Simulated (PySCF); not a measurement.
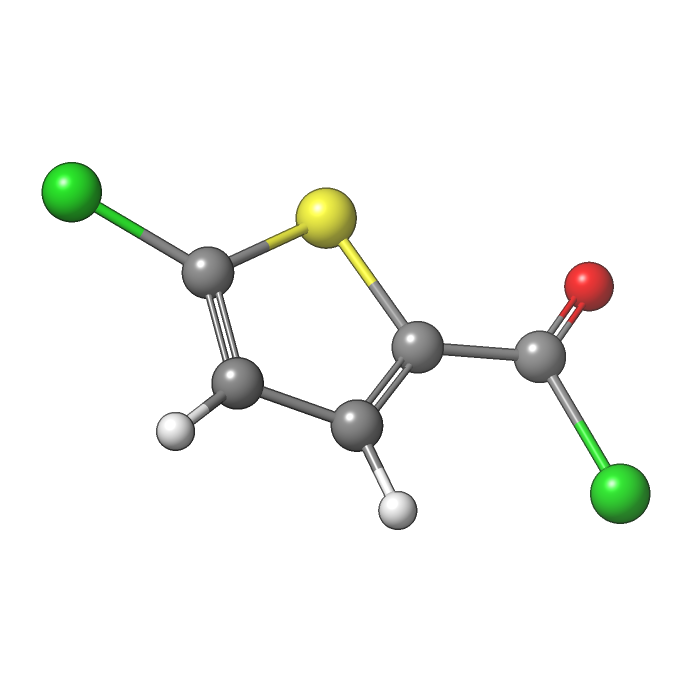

A ball-and-stick model of a molecule. Colours: oxygen red, carbon grey, chlorine green, sulfur yellow, hydrogen white.

The computed structure is the end point of a GFN2-xTB optimisation. No frequency run is at hand to confirm it as a minimum.

### Give the formula.

C5H2Cl2OS, 11 atoms: 5 carbon, 2 hydrogen, 2 chlorine, 1 oxygen and 1 sulfur.

### Give the symmetry (Schoenflies symbol).

Cs.

Time and hardware: the TDDFT B3LYP/def2-SVPD run behind this (11 atoms in its input) took 94 s of wall time on one thread (processor not recorded).
